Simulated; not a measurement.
# Molecular dynamics of SiH4O (part 1 of 2)

- system: SiH4O
- method: RKS PBE0/def2-SVP

It belongs to a series of runs on one base structure; here: dynamics from the last frame of an earlier run. Figures and captions count atoms from 1; the log counts them from 0 in places.

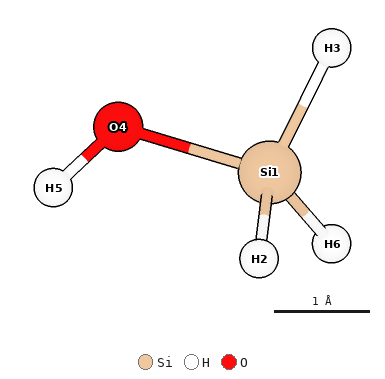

The starting structure (ball-and-stick view, seen at a tilt; atoms are numbered from 1 in the order of the input). Bond lengths as drawn: H–O 0.96 Å, H–Si 1.47 to 1.49 Å and O–Si 1.73 Å.

### Input
```yaml
crystal:
  periodic: [false, false, false]
  atoms:
    - { symbol: Si, position_ang: [-0.005844, -0.050334, -0.0276] }
    - { symbol: H, position_ang: [-0.23102, 0.028634, 1.428152] }
    - { symbol: H, position_ang: [1.406545, 0.165707, -0.45888] }
    - { symbol: O, position_ang: [-0.827874, 1.273535, -0.787082] }
    - { symbol: H, position_ang: [-1.591524, 1.591559, -0.295602] }
    - { symbol: H, position_ang: [-0.568954, -1.328349, -0.494116] }
basis:
  gaussian: { orbitals: def2-SVP }
hamiltonian:
  xc: pbe0
md:
  timestep: 0.5
  n_steps: 100
  ensemble: nvt_langevin
  temperature: 300.0
  initial_velocities: maxwell_boltzmann
  seed: 112568
  friction: 0.02
```

Run as:
```bash
dft run input.yaml --threads 1 --pin off --max-ram 2048MiB --backend cpu --events-out ev --progress --plain --runs-dir out
```

### Output
```
Engine: dft, aarch64-unknown-linux-gnu
Functional definition: PBE0
  parameter a = 0.25
  parameter kappa = 0.804
  parameter beta = 0.06672455060314922
  exchange = (1 - a)*pbe_x(kappa = kappa, mu = beta*pi^2/3) + a*exact_x
  correlation = pbe_c(beta = beta)
531 factors; integrals over basis functions are off by at most 3.9e-4 eV
mean field evaluation 1: about -9977.1679 eV, gradient 4.4e1 eV
mean field evaluation 2: about -9970.1960 eV, gradient 7.4e1 eV
mean field evaluation 4: about -9980.5690 eV, gradient 7.1e-1 eV
mean field evaluation 8: about -9980.5710 eV, gradient 2.5e-3 eV
mean field -9980.57103587 eV, -366.7792204943 hartree, gradient 7.4e-5 eV, S^2 0.000000; 0 other end points of the search recorded, 0 dependent functions left out
the calculation of the forces begins
reference -9980.57105688 eV, -366.7792212662 hartree; 13, 13 occupied and 39, 39 virtual orbitals, 531 factors
md step     0: t =     0.00 fs  T =   250.0 K  F+E_penalty+E_count = -9980.57103587 eV  E_kin = 0.193890 eV  (20 SCF iters)
these checks for a lower state are left out or cut short: starts, cluster_reference, orbital_swaps, neighbouring_geometries, increment
531 factors; integrals over basis functions are off by at most 4.1e-4 eV
mean field evaluation 16: about -9980.5673 eV, gradient 2.7e-5 eV
mean field -9980.56726541 eV, -366.7790819324 hartree, gradient 2.8e-5 eV, S^2 0.000000; 0 other end points of the search recorded, 0 dependent functions left out
the calculation of the forces begins
reference -9980.56728644 eV, -366.7790827051 hartree; 13, 13 occupied and 39, 39 virtual orbitals, 531 factors
md step     1: t =     0.50 fs  T =   263.4 K  F+E_penalty+E_count = -9980.56726541 eV  E_kin = 0.204280 eV  (21 SCF iters)
[... from here on the SCF iterations and repeated set-up lines of each step are left out, up to the last step ...]
md step     2: t =     1.00 fs  T =   258.9 K  F+E_penalty+E_count = -9980.55947784 eV  E_kin = 0.200772 eV  (21 SCF iters)
md step     3: t =     1.50 fs  T =   251.4 K  F+E_penalty+E_count = -9980.54799986 eV  E_kin = 0.195000 eV  (21 SCF iters)
md step     4: t =     2.00 fs  T =   198.4 K  F+E_penalty+E_count = -9980.53381901 eV  E_kin = 0.153865 eV  (21 SCF iters)
md step     5: t =     2.50 fs  T =   178.1 K  F+E_penalty+E_count = -9980.52182761 eV  E_kin = 0.138153 eV  (21 SCF iters)
md step     6: t =     3.00 fs  T =   170.1 K  F+E_penalty+E_count = -9980.51576066 eV  E_kin = 0.131890 eV  (22 SCF iters)
md step     7: t =     3.50 fs  T =   166.4 K  F+E_penalty+E_count = -9980.51513724 eV  E_kin = 0.129064 eV  (21 SCF iters)
md step     8: t =     4.00 fs  T =   185.3 K  F+E_penalty+E_count = -9980.51692749 eV  E_kin = 0.143735 eV  (21 SCF iters)
md step     9: t =     4.50 fs  T =   195.7 K  F+E_penalty+E_count = -9980.51926228 eV  E_kin = 0.151798 eV  (21 SCF iters)
md step    10: t =     5.00 fs  T =   192.1 K  F+E_penalty+E_count = -9980.52235404 eV  E_kin = 0.148955 eV  (21 SCF iters)
md step    11: t =     5.50 fs  T =   205.8 K  F+E_penalty+E_count = -9980.52490854 eV  E_kin = 0.159632 eV  (21 SCF iters)
md step    12: t =     6.00 fs  T =   211.4 K  F+E_penalty+E_count = -9980.52612091 eV  E_kin = 0.163929 eV  (21 SCF iters)
md step    13: t =     6.50 fs  T =   213.9 K  F+E_penalty+E_count = -9980.52617986 eV  E_kin = 0.165864 eV  (21 SCF iters)
md step    14: t =     7.00 fs  T =   202.2 K  F+E_penalty+E_count = -9980.52619022 eV  E_kin = 0.156811 eV  (21 SCF iters)
md step    15: t =     7.50 fs  T =   185.9 K  F+E_penalty+E_count = -9980.52634350 eV  E_kin = 0.144206 eV  (21 SCF iters)
md step    16: t =     8.00 fs  T =   171.3 K  F+E_penalty+E_count = -9980.52601129 eV  E_kin = 0.132820 eV  (21 SCF iters)
md step    17: t =     8.50 fs  T =   178.8 K  F+E_penalty+E_count = -9980.52636475 eV  E_kin = 0.138641 eV  (21 SCF iters)
md step    18: t =     9.00 fs  T =   194.2 K  F+E_penalty+E_count = -9980.52720062 eV  E_kin = 0.150604 eV  (21 SCF iters)
md step    19: t =     9.50 fs  T =   185.0 K  F+E_penalty+E_count = -9980.52642120 eV  E_kin = 0.143459 eV  (22 SCF iters)
md step    20: t =    10.00 fs  T =   174.9 K  F+E_penalty+E_count = -9980.52574571 eV  E_kin = 0.135657 eV  (21 SCF iters)
md step    21: t =    10.50 fs  T =   173.7 K  F+E_penalty+E_count = -9980.52730922 eV  E_kin = 0.134685 eV  (22 SCF iters)
md step    22: t =    11.00 fs  T =   185.1 K  F+E_penalty+E_count = -9980.53044051 eV  E_kin = 0.143548 eV  (22 SCF iters)
md step    23: t =    11.50 fs  T =   197.8 K  F+E_penalty+E_count = -9980.53454465 eV  E_kin = 0.153387 eV  (21 SCF iters)
md step    24: t =    12.00 fs  T =   219.1 K  F+E_penalty+E_count = -9980.53976623 eV  E_kin = 0.169953 eV  (22 SCF iters)
md step    25: t =    12.50 fs  T =   243.6 K  F+E_penalty+E_count = -9980.54657773 eV  E_kin = 0.188944 eV  (22 SCF iters)
md step    26: t =    13.00 fs  T =   233.4 K  F+E_penalty+E_count = -9980.55384570 eV  E_kin = 0.181027 eV  (22 SCF iters)
md step    27: t =    13.50 fs  T =   230.1 K  F+E_penalty+E_count = -9980.56098802 eV  E_kin = 0.178484 eV  (22 SCF iters)
md step    28: t =    14.00 fs  T =   237.5 K  F+E_penalty+E_count = -9980.56662078 eV  E_kin = 0.184157 eV  (21 SCF iters)
md step    29: t =    14.50 fs  T =   232.7 K  F+E_penalty+E_count = -9980.56990824 eV  E_kin = 0.180473 eV  (22 SCF iters)
md step    30: t =    15.00 fs  T =   248.1 K  F+E_penalty+E_count = -9980.57212549 eV  E_kin = 0.192410 eV  (22 SCF iters)
md step    31: t =    15.50 fs  T =   271.6 K  F+E_penalty+E_count = -9980.57232972 eV  E_kin = 0.210611 eV  (21 SCF iters)
md step    32: t =    16.00 fs  T =   277.2 K  F+E_penalty+E_count = -9980.56901214 eV  E_kin = 0.214979 eV  (22 SCF iters)
md step    33: t =    16.50 fs  T =   252.5 K  F+E_penalty+E_count = -9980.56225451 eV  E_kin = 0.195816 eV  (22 SCF iters)
md step    34: t =    17.00 fs  T =   236.6 K  F+E_penalty+E_count = -9980.55318568 eV  E_kin = 0.183468 eV  (22 SCF iters)
md step    35: t =    17.50 fs  T =   235.4 K  F+E_penalty+E_count = -9980.54388296 eV  E_kin = 0.182581 eV  (22 SCF iters)
md step    36: t =    18.00 fs  T =   236.1 K  F+E_penalty+E_count = -9980.53533980 eV  E_kin = 0.183099 eV  (22 SCF iters)
md step    37: t =    18.50 fs  T =   225.4 K  F+E_penalty+E_count = -9980.52883176 eV  E_kin = 0.174779 eV  (22 SCF iters)
md step    38: t =    19.00 fs  T =   221.7 K  F+E_penalty+E_count = -9980.52529245 eV  E_kin = 0.171918 eV  (21 SCF iters)
md step    39: t =    19.50 fs  T =   222.6 K  F+E_penalty+E_count = -9980.52702389 eV  E_kin = 0.172667 eV  (22 SCF iters)
md step    40: t =    20.00 fs  T =   245.3 K  F+E_penalty+E_count = -9980.53303066 eV  E_kin = 0.190268 eV  (21 SCF iters)
md step    41: t =    20.50 fs  T =   247.1 K  F+E_penalty+E_count = -9980.54045512 eV  E_kin = 0.191677 eV  (22 SCF iters)
md step    42: t =    21.00 fs  T =   280.0 K  F+E_penalty+E_count = -9980.54792675 eV  E_kin = 0.217128 eV  (22 SCF iters)
md step    43: t =    21.50 fs  T =   305.9 K  F+E_penalty+E_count = -9980.55155911 eV  E_kin = 0.237271 eV  (22 SCF iters)
md step    44: t =    22.00 fs  T =   337.2 K  F+E_penalty+E_count = -9980.54980648 eV  E_kin = 0.261509 eV  (22 SCF iters)
md step    45: t =    22.50 fs  T =   324.9 K  F+E_penalty+E_count = -9980.54385740 eV  E_kin = 0.251946 eV  (22 SCF iters)
md step    46: t =    23.00 fs  T =   321.1 K  F+E_penalty+E_count = -9980.53696183 eV  E_kin = 0.248999 eV  (22 SCF iters)
md step    47: t =    23.50 fs  T =   305.5 K  F+E_penalty+E_count = -9980.53235164 eV  E_kin = 0.236957 eV  (22 SCF iters)
md step    48: t =    24.00 fs  T =   292.9 K  F+E_penalty+E_count = -9980.53202650 eV  E_kin = 0.227128 eV  (22 SCF iters)
md step    49: t =    24.50 fs  T =   299.7 K  F+E_penalty+E_count = -9980.53500128 eV  E_kin = 0.232407 eV  (21 SCF iters)
md step    50: t =    25.00 fs  T =   329.7 K  F+E_penalty+E_count = -9980.53904684 eV  E_kin = 0.255676 eV  (22 SCF iters)
md step    51: t =    25.50 fs  T =   363.2 K  F+E_penalty+E_count = -9980.54091467 eV  E_kin = 0.281661 eV  (22 SCF iters)
md step    52: t =    26.00 fs  T =   360.0 K  F+E_penalty+E_count = -9980.53781362 eV  E_kin = 0.279189 eV  (21 SCF iters)
md step    53: t =    26.50 fs  T =   325.2 K  F+E_penalty+E_count = -9980.53373598 eV  E_kin = 0.252251 eV  (22 SCF iters)
md step    54: t =    27.00 fs  T =   307.9 K  F+E_penalty+E_count = -9980.53353019 eV  E_kin = 0.238817 eV  (22 SCF iters)
md step    55: t =    27.50 fs  T =   289.3 K  F+E_penalty+E_count = -9980.53826905 eV  E_kin = 0.224335 eV  (22 SCF iters)
md step    56: t =    28.00 fs  T =   317.8 K  F+E_penalty+E_count = -9980.54828601 eV  E_kin = 0.246464 eV  (22 SCF iters)
md step    57: t =    28.50 fs  T =   349.9 K  F+E_penalty+E_count = -9980.56094032 eV  E_kin = 0.271360 eV  (22 SCF iters)
md step    58: t =    29.00 fs  T =   376.4 K  F+E_penalty+E_count = -9980.57096018 eV  E_kin = 0.291906 eV  (22 SCF iters)
md step    59: t =    29.50 fs  T =   392.7 K  F+E_penalty+E_count = -9980.57533003 eV  E_kin = 0.304563 eV  (22 SCF iters)
md step    60: t =    30.00 fs  T =   364.8 K  F+E_penalty+E_count = -9980.57236260 eV  E_kin = 0.282888 eV  (21 SCF iters)
md step    61: t =    30.50 fs  T =   340.4 K  F+E_penalty+E_count = -9980.56279086 eV  E_kin = 0.264009 eV  (22 SCF iters)
md step    62: t =    31.00 fs  T =   297.9 K  F+E_penalty+E_count = -9980.54798042 eV  E_kin = 0.231041 eV  (22 SCF iters)
md step    63: t =    31.50 fs  T =   293.4 K  F+E_penalty+E_count = -9980.53160737 eV  E_kin = 0.227539 eV  (21 SCF iters)
md step    64: t =    32.00 fs  T =   240.4 K  F+E_penalty+E_count = -9980.51905264 eV  E_kin = 0.186479 eV  (21 SCF iters)
md step    65: t =    32.50 fs  T =   256.6 K  F+E_penalty+E_count = -9980.51595794 eV  E_kin = 0.199046 eV  (22 SCF iters)
md step    66: t =    33.00 fs  T =   301.5 K  F+E_penalty+E_count = -9980.51948465 eV  E_kin = 0.233870 eV  (22 SCF iters)
md step    67: t =    33.50 fs  T =   324.7 K  F+E_penalty+E_count = -9980.52445559 eV  E_kin = 0.251835 eV  (22 SCF iters)
md step    68: t =    34.00 fs  T =   349.4 K  F+E_penalty+E_count = -9980.52617105 eV  E_kin = 0.271007 eV  (22 SCF iters)
md step    69: t =    34.50 fs  T =   292.1 K  F+E_penalty+E_count = -9980.52273641 eV  E_kin = 0.226573 eV  (22 SCF iters)
md step    70: t =    35.00 fs  T =   331.8 K  F+E_penalty+E_count = -9980.51575679 eV  E_kin = 0.257312 eV  (22 SCF iters)
md step    71: t =    35.50 fs  T =   308.0 K  F+E_penalty+E_count = -9980.50545468 eV  E_kin = 0.238910 eV  (22 SCF iters)
md step    72: t =    36.00 fs  T =   332.2 K  F+E_penalty+E_count = -9980.49383134 eV  E_kin = 0.257610 eV  (22 SCF iters)
md step    73: t =    36.50 fs  T =   328.7 K  F+E_penalty+E_count = -9980.48175069 eV  E_kin = 0.254902 eV  (22 SCF iters)
md step    74: t =    37.00 fs  T =   315.4 K  F+E_penalty+E_count = -9980.47282849 eV  E_kin = 0.244637 eV  (22 SCF iters)
md step    75: t =    37.50 fs  T =   341.4 K  F+E_penalty+E_count = -9980.46831747 eV  E_kin = 0.264785 eV  (22 SCF iters)
md step    76: t =    38.00 fs  T =   324.3 K  F+E_penalty+E_count = -9980.46642846 eV  E_kin = 0.251500 eV  (22 SCF iters)
md step    77: t =    38.50 fs  T =   353.2 K  F+E_penalty+E_count = -9980.46723271 eV  E_kin = 0.273936 eV  (22 SCF iters)
md step    78: t =    39.00 fs  T =   385.6 K  F+E_penalty+E_count = -9980.46835021 eV  E_kin = 0.299051 eV  (22 SCF iters)
md step    79: t =    39.50 fs  T =   369.0 K  F+E_penalty+E_count = -9980.46422419 eV  E_kin = 0.286194 eV  (22 SCF iters)
md step    80: t =    40.00 fs  T =   386.2 K  F+E_penalty+E_count = -9980.45451721 eV  E_kin = 0.299522 eV  (22 SCF iters)
md step    81: t =    40.50 fs  T =   383.3 K  F+E_penalty+E_count = -9980.45003016 eV  E_kin = 0.297310 eV  (21 SCF iters)
md step    82: t =    41.00 fs  T =   389.0 K  F+E_penalty+E_count = -9980.45870927 eV  E_kin = 0.301723 eV  (21 SCF iters)
md step    83: t =    41.50 fs  T =   398.8 K  F+E_penalty+E_count = -9980.47913597 eV  E_kin = 0.309310 eV  (21 SCF iters)
md step    84: t =    42.00 fs  T =   421.1 K  F+E_penalty+E_count = -9980.50510289 eV  E_kin = 0.326594 eV  (21 SCF iters)
md step    85: t =    42.50 fs  T =   446.9 K  F+E_penalty+E_count = -9980.52788756 eV  E_kin = 0.346579 eV  (21 SCF iters)
md step    86: t =    43.00 fs  T =   448.0 K  F+E_penalty+E_count = -9980.54275559 eV  E_kin = 0.347447 eV  (21 SCF iters)
md step    87: t =    43.50 fs  T =   459.0 K  F+E_penalty+E_count = -9980.54601065 eV  E_kin = 0.355978 eV  (21 SCF iters)
md step    88: t =    44.00 fs  T =   443.0 K  F+E_penalty+E_count = -9980.53807126 eV  E_kin = 0.343561 eV  (21 SCF iters)
md step    89: t =    44.50 fs  T =   447.8 K  F+E_penalty+E_count = -9980.52411591 eV  E_kin = 0.347298 eV  (21 SCF iters)
md step    90: t =    45.00 fs  T =   426.2 K  F+E_penalty+E_count = -9980.50866908 eV  E_kin = 0.330580 eV  (21 SCF iters)
md step    91: t =    45.50 fs  T =   414.4 K  F+E_penalty+E_count = -9980.49476738 eV  E_kin = 0.321382 eV  (21 SCF iters)
md step    92: t =    46.00 fs  T =   386.2 K  F+E_penalty+E_count = -9980.48430252 eV  E_kin = 0.299517 eV  (21 SCF iters)
md step    93: t =    46.50 fs  T =   377.1 K  F+E_penalty+E_count = -9980.47656846 eV  E_kin = 0.292464 eV  (21 SCF iters)
md step    94: t =    47.00 fs  T =   380.7 K  F+E_penalty+E_count = -9980.47462559 eV  E_kin = 0.295287 eV  (21 SCF iters)
md step    95: t =    47.50 fs  T =   395.1 K  F+E_penalty+E_count = -9980.47817413 eV  E_kin = 0.306422 eV  (21 SCF iters)
md step    96: t =    48.00 fs  T =   360.1 K  F+E_penalty+E_count = -9980.48454134 eV  E_kin = 0.279246 eV  (21 SCF iters)
md step    97: t =    48.50 fs  T =   372.4 K  F+E_penalty+E_count = -9980.49238390 eV  E_kin = 0.288805 eV  (21 SCF iters)
md step    98: t =    49.00 fs  T =   339.8 K  F+E_penalty+E_count = -9980.50011025 eV  E_kin = 0.263574 eV  (21 SCF iters)
```

Run time: the PBE0/def2-SVP dynamics run behind this (6 atoms in its input) took 92 s of wall time on one thread of Arm Neoverse V1, with a peak memory of 0.089 GiB. The host was shared, and the program was a development build.
